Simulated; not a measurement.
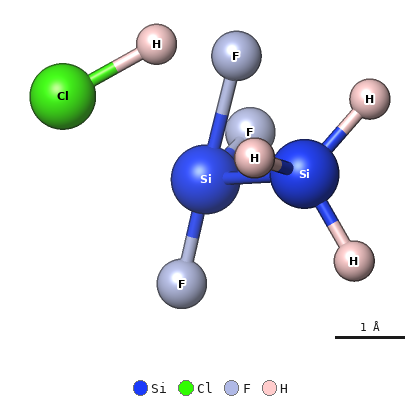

**Figure 1.** The input geometry (ball-and-stick view, seen at a tilt). Bond lengths as drawn: Cl–H 1.56 Å, F–Si 1.59 to 1.89 Å, H–Si 1.46 Å and Si–Si 2.22 Å.

Geometry relaxation, with input and output: Si2H4ClF3 (part 1 of 2)

- system: Si2H4ClF3
- method: RKS r2SCAN-D4/def2-SVP

The input holds or restrains some coordinates. It belongs to a series of runs on one base structure; here: pulled along the bonds that form and break, towards end B.

## The input
```yaml
crystal:
  periodic: [false, false, false]
  atoms:
    - { symbol: Si, position_ang: [0.0, 0.0, 0.0] }
    - { symbol: Cl, position_ang: [0.0, 0.0, 2.48] }
    - { symbol: F, position_ang: [1.4994, 0.0, -0.5295] }
    - { symbol: Si, position_ang: [-1.0456, 1.8115, -0.7393] }
    - { symbol: H, position_ang: [-2.4302, 1.478, -1.0607] }
    - { symbol: H, position_ang: [-1.0215, 2.8436, 0.2931] }
    - { symbol: H, position_ang: [-0.3743, 2.3069, -1.9374] }
    - { symbol: F, position_ang: [-0.7489, -1.2974, -0.5295] }
    - { symbol: F, position_ang: [-1.7936, 0.0057, 0.596] }
    - { symbol: H, position_ang: [-1.3526, 0.0043, 1.7054] }
basis:
  gaussian: { orbitals: def2-SVP }
hamiltonian:
  xc: r2scan
  dispersion: d4
relax:
  f_tol: 0.15
  max_steps: 25
  restrain:
    - { distance: [0, 8], at: 1.59, k: 30.0 }
    - { distance: [9, 1], at: 1.37, k: 30.0 }
    - { distance: [0, 1], at: 3.33, k: 30.0 }
    - { distance: [9, 8], at: 2.12, k: 30.0 }
```

Run on 4 threads of Arm Neoverse V1, 24 GiB of memory available, shared host.

Launch command:
```bash
dft run input.yaml --threads 4 --pin off --max-ram 5120MiB --backend cpu --events-out ev --progress --plain --runs-dir out
```

## The program's output
```
The last accepted step is kept in [file] (removed where the run ends without a failure and the disk answers)
Engine: dft, aarch64-unknown-linux-gnu
Functional definition: r2SCAN
  parameter k0 = 0.174
  parameter k1 = 0.065
  parameter a1 = 4.9479
  exchange = r2scan_x(k0 = k0, k1 = k1, a1 = a1)
  correlation = r2scan_c
1263 factors; their error is unknown
mean field evaluation 1: about -36470.9402 eV, gradient 4.9e1 eV
mean field evaluation 2: about -36461.4140 eV, gradient 9.2e1 eV
mean field evaluation 4: about -36474.8527 eV, gradient 4.1e0 eV
mean field evaluation 8: about -36474.8951 eV, gradient 9.3e-2 eV
mean field evaluation 16: about -36474.7924 eV, gradient 4.0e-5 eV
mean field -36474.79244495 eV, -1340.4238988498 hartree, gradient 4.0e-5 eV, S^2 0.000000; 0 other end points of the search recorded, 0 dependent functions left out
the calculation of the forces begins
reference -36474.79245423 eV, -1340.4238991907 hartree; 38, 38 occupied and 78, 78 virtual orbitals, 1263 factors
relax step   1: F+E_penalty+E_count = -36474.85679972 eV  Δ(F+E_penalty+E_count) = +0.000e0 eV  max|allowed force component| = 4.205e0 eV/Å  E_restraint = 25.58859551 eV  max|allowed force component, restraints' pulls added| = 2.787e1 eV/Å  Δτ_max = 0.0000 Å  (28 SCF iters, accepted)
  distance Si 0 - F 8 = 1.8900 Å
  distance H 9 - Cl 1 = 1.5587 Å
  distance Si 0 - Cl 1 = 2.4800 Å
  distance H 9 - F 8 = 1.1938 Å
these checks for a lower state are left out or cut short: starts, cluster_reference, orbital_swaps, neighbouring_geometries, increment
1263 factors; their error is unknown
mean field -36474.47050074 eV, -1340.4120676182 hartree, gradient 1.8e-5 eV, S^2 0.000000; 0 other end points of the search recorded, 0 dependent functions left out
[... from here on the field's lines of each further geometry are left out, up to the last ...]
relax step   2: F+E_penalty+E_count = -36474.53495143 eV  Δ(F+E_penalty+E_count) = +3.218e-1 eV  max|allowed force component| = 3.540e0 eV/Å  E_restraint = 10.80810610 eV  max|allowed force component, restraints' pulls added| = 2.003e1 eV/Å  Δτ_max = 0.1949 Å  (35 SCF iters, accepted)
relax step   3: F+E_penalty+E_count = -36474.54960761 eV  Δ(F+E_penalty+E_count) = -1.466e-2 eV  max|allowed force component| = 3.180e0 eV/Å  E_restraint = 2.91291759 eV  max|allowed force component, restraints' pulls added| = 9.639e0 eV/Å  Δτ_max = 0.1948 Å  (36 SCF iters, accepted)
relax step   4: F+E_penalty+E_count = -36475.16725229 eV  Δ(F+E_penalty+E_count) = -6.176e-1 eV  max|allowed force component| = 3.019e0 eV/Å  E_restraint = 0.24751630 eV  max|allowed force component, restraints' pulls added| = 1.732e0 eV/Å  Δτ_max = 0.1993 Å  (36 SCF iters, accepted)
relax step   5: F+E_penalty+E_count = -36476.11129435 eV  Δ(F+E_penalty+E_count) = -9.440e-1 eV  max|allowed force component| = 1.962e0 eV/Å  E_restraint = 0.07340812 eV  max|allowed force component, restraints' pulls added| = 3.017e0 eV/Å  Δτ_max = 0.1954 Å  (36 SCF iters, accepted)
relax step   6: F+E_penalty+E_count = -36476.65175797 eV  Δ(F+E_penalty+E_count) = -5.405e-1 eV  max|allowed force component| = 1.744e0 eV/Å  E_restraint = 0.05872796 eV  max|allowed force component, restraints' pulls added| = 1.805e0 eV/Å  Δτ_max = 0.1949 Å  (36 SCF iters, accepted)
relax step   7: F+E_penalty+E_count = -36477.01805390 eV  Δ(F+E_penalty+E_count) = -3.663e-1 eV  max|allowed force component| = 2.198e0 eV/Å  E_restraint = 0.03696724 eV  max|allowed force component, restraints' pulls added| = 1.372e0 eV/Å  Δτ_max = 0.1950 Å  (35 SCF iters, accepted)
relax step   8: F+E_penalty+E_count = -36477.37122540 eV  Δ(F+E_penalty+E_count) = -3.532e-1 eV  max|allowed force component| = 1.361e0 eV/Å  E_restraint = 0.03173130 eV  max|allowed force component, restraints' pulls added| = 8.582e-1 eV/Å  Δτ_max = 0.2000 Å  (33 SCF iters, accepted)
relax step   9: F+E_penalty+E_count = -36477.50816985 eV  Δ(F+E_penalty+E_count) = -1.369e-1 eV  max|allowed force component| = 1.305e0 eV/Å  E_restraint = 0.03247090 eV  max|allowed force component, restraints' pulls added| = 3.146e-1 eV/Å  Δτ_max = 0.2000 Å  (35 SCF iters, accepted)
relax step  10: F+E_penalty+E_count = -36477.58981187 eV  Δ(F+E_penalty+E_count) = -8.164e-2 eV  max|allowed force component| = 1.265e0 eV/Å  E_restraint = 0.02974169 eV  max|allowed force component, restraints' pulls added| = 2.819e-1 eV/Å  Δτ_max = 0.1991 Å  (28 SCF iters, accepted)
relax step  11: F+E_penalty+E_count = -36477.62307791 eV  Δ(F+E_penalty+E_count) = -3.327e-2 eV  max|allowed force component| = 1.530e0 eV/Å  E_restraint = 0.01522244 eV  max|allowed force component, restraints' pulls added| = 1.247e0 eV/Å  Δτ_max = 0.1951 Å  (30 SCF iters, accepted)
relax step  12: F+E_penalty+E_count = -36477.69342060 eV  Δ(F+E_penalty+E_count) = -7.034e-2 eV  max|allowed force component| = 1.029e0 eV/Å  E_restraint = 0.02252140 eV  max|allowed force component, restraints' pulls added| = 2.659e-1 eV/Å  Δτ_max = 0.1994 Å  (29 SCF iters, accepted)
relax step  13: F+E_penalty+E_count = -36477.71220826 eV  Δ(F+E_penalty+E_count) = -1.879e-2 eV  max|allowed force component| = 1.003e0 eV/Å  E_restraint = 0.02582871 eV  max|allowed force component, restraints' pulls added| = 6.338e-2 eV/Å  Δτ_max = 0.1999 Å  (35 SCF iters, accepted)
relax step  14: F+E_penalty+E_count = -36477.68464971 eV  Δ(F+E_penalty+E_count) = +2.756e-2 eV  max|allowed force component| = 1.171e0 eV/Å  E_restraint = 0.01468324 eV  max|allowed force component, restraints' pulls added| = 6.376e-1 eV/Å  Δτ_max = 0.1947 Å  (33 SCF iters, rejected (line search))
relax step  15: F+E_penalty+E_count = -36477.70750125 eV  Δ(F+E_penalty+E_count) = +4.707e-3 eV  max|allowed force component| = 1.102e0 eV/Å  E_restraint = 0.02208453 eV  max|allowed force component, restraints' pulls added| = 3.136e-1 eV/Å  Δτ_max = 0.0773 Å  (30 SCF iters, rejected (line search))
relax step  16: F+E_penalty+E_count = -36477.71604389 eV  Δ(F+E_penalty+E_count) = -3.836e-3 eV  max|allowed force component| = 9.398e-1 eV/Å  E_restraint = 0.02850852 eV  max|allowed force component, restraints' pulls added| = 3.663e-2 eV/Å  Δτ_max = 0.0368 Å  (29 SCF iters, accepted)
relax step  17: F+E_penalty+E_count = -36477.69611968 eV  Δ(F+E_penalty+E_count) = +1.992e-2 eV  max|allowed force component| = 1.351e0 eV/Å  E_restraint = 0.01475633 eV  max|allowed force component, restraints' pulls added| = 7.526e-1 eV/Å  Δτ_max = 0.0951 Å  (28 SCF iters, rejected (line search))
the calculation of the forces begins
reference -36477.65226197 eV, -1340.5289951867 hartree; 38, 38 occupied and 78, 78 virtual orbitals, 1263 factors
relax step  18: F+E_penalty+E_count = -36477.71655491 eV  Δ(F+E_penalty+E_count) = -5.110e-4 eV  max|allowed force component| = 9.583e-1 eV/Å  E_restraint = 0.02849799 eV  max|allowed force component, restraints' pulls added| = 2.054e-2 eV/Å  Δτ_max = 0.0225 Å  (29 SCF iters, accepted)
  distance Si 0 - F 8 = 1.6079 Å
  distance H 9 - Cl 1 = 1.3307 Å
  distance Si 0 - Cl 1 = 3.3357 Å
  distance H 9 - F 8 = 2.1199 Å
1263 factors; their error is unknown
mean field evaluation 160: about -36477.6523 eV, gradient 1.6e-3 eV
```

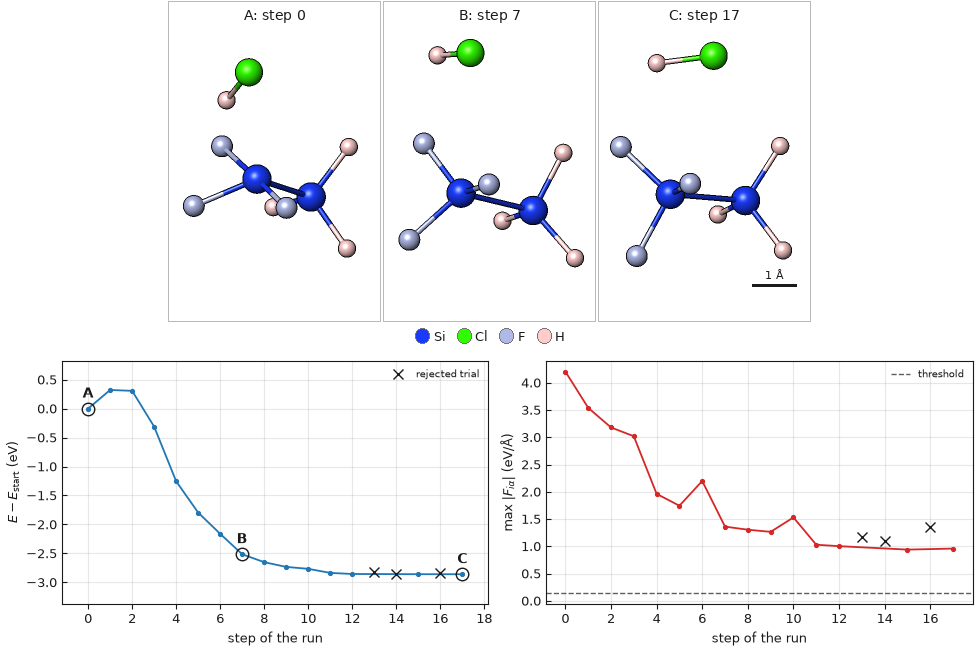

**Figure 2.** Frames of the restrained relaxation (ball-and-stick view, seen at a tilt) above the curves, on which the letters mark them (the first geometry is step 0 here and step 1 in the log).

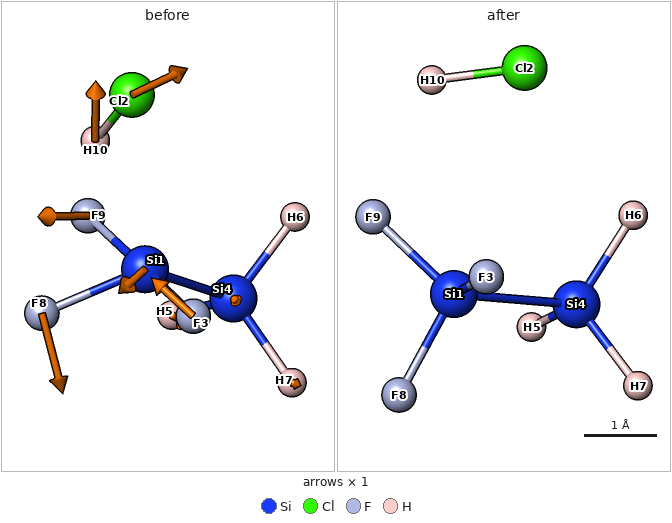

**Figure 3.** Before (left) and after (right) the restrained relaxation, at one scale (ball-and-stick view, seen at a tilt). The orange arrows give the displacements, at true length. F8 moves most after the best rigid fit: 1.20 Å. By element the largest moves are F 1.20 Å, H 1.06 Å, Cl 1.01 Å, Si 0.63 Å. Distances before and after: Si1–F9 1.890 → 1.608 Å, Cl2–H10 1.559 → 1.331 Å, Si1–Si4 2.218 → 2.325 Å, Si4–H5 1.460 → 1.493 Å. Among the angles that change: F3–Si1–F9 178.9° → 107.4°, Si4–Si1–F9 69.8° → 115.1°, F8–Si1–F9 70.1° → 104.7°. Over 17 geometry steps the energy falls by 2.860 eV. Largest force component: 4.2 eV/Å at the start, 0.96 eV/Å at the end. The line search rejected the trial steps at points 13, 14, 16 (counted from 0) and went back. (Atoms are counted from 1 in the order of the input.)

```
mean field -36477.65225249 eV, -1340.5289948382 hartree, gradient 8.9e-6 eV, S^2 0.000000; 1 other end points of the search recorded, 0 dependent functions left out
the calculation of the forces begins
reference -36477.65226197 eV, -1340.5289951867 hartree; 38, 38 occupied and 78, 78 virtual orbitals, 1263 factors
Total energy: -36477.71656439 eV, -1340.5313582571 hartree
Atom 0 at    -0.464666    -0.242736    -0.356117 Å, force     0.301365     0.185086    -0.542940 eV/Å
Atom 1 at    -0.180276     0.972839     2.737125 Å, force    -0.636818    -0.893166     0.064924 eV/Å
Atom 2 at     1.067927    -0.453402     0.079975 Å, force    -0.011077    -0.002873     0.005971 eV/Å
Atom 3 at    -1.077664     1.943040    -0.856409 Å, force     0.006681     0.007426     0.004180 eV/Å
Atom 4 at    -2.494551     1.896542    -1.325082 Å, force     0.000775     0.001425     0.009454 eV/Å
Atom 5 at    -0.942843     2.859772     0.306498 Å, force     0.001504    -0.003367    -0.017217 eV/Å
Atom 6 at    -0.203229     2.388249    -1.981960 Å, force    -0.007357    -0.003726     0.008407 eV/Å
Atom 7 at    -0.668056    -1.111104    -1.701243 Å, force     0.001179     0.002209     0.004735 eV/Å
Atom 8 at    -1.382463    -0.973352     0.743515 Å, force    -0.305836    -0.251361     0.361941 eV/Å
Atom 9 at    -0.921477    -0.127249     2.631799 Å, force     0.649584     0.958348     0.100546 eV/Å
Dipole moment:    -0.239066     0.219357     0.022699 e Å
```

## Trajectory as extended XYZ (Å, eV, eV/Å), 18 frames, from step=1 to step=18
```
10
Properties=species:S:1:pos:R:3:forces:R:3 step=1 energy=-36474.85680
Si    0.0000    0.0000    0.0000   -0.7933   0.5975   0.1802
Cl    0.0000    0.0000    2.4800    0.3389  -0.1541  -1.1524
F     1.4994    0.0000   -0.5295    1.0712  -0.7225   0.4265
Si   -1.0456    1.8115   -0.7393    0.0983   1.2885  -0.8015
H    -2.4302    1.4780   -1.0607   -0.4124  -0.0536  -0.2980
H    -1.0215    2.8436    0.2931   -0.0049   0.4659   0.4853
H    -0.3743    2.3069   -1.9374    0.3212   0.4835  -0.5850
F    -0.7489   -1.2974   -0.5295    2.1248  -2.8173  -1.6949
F    -1.7936    0.0057    0.5960   -2.2329   0.8956   4.2047
H    -1.3526    0.0043    1.7054   -0.5108   0.0164  -0.7648
10
Properties=species:S:1:pos:R:3:forces:R:3 step=2 energy=-36474.53495
Si   -0.0693    0.0163   -0.1598   -0.5692  -0.5861   0.4264
Cl   -0.0261   -0.0027    2.6732   -1.2983  -0.0135  -1.7214
F     1.4984   -0.0128   -0.5279    0.1381  -0.6041   0.6045
Si   -1.0547    1.8462   -0.7620   -0.6182   1.7675  -0.9184
H    -2.4372    1.4790   -1.0670   -0.3568   0.1878  -0.4499
H    -1.0216    2.8520    0.3007    0.0898   0.3246   0.4207
H    -0.3673    2.3188   -1.9514    0.3452   0.6819  -0.7156
F    -0.7254   -1.3650   -0.5707    2.1156  -2.7001  -1.6859
F    -1.7959    0.0161    0.4758   -0.8758   0.9717   3.5403
H    -1.2682    0.0046    1.8673    1.0296  -0.0297   0.4993
```

The r2SCAN-D4/def2-SVP relaxation behind this (10 atoms in its input) took 59 s (wall time) on 4 threads of Arm Neoverse V1. The machine was shared, and the program was a development build.
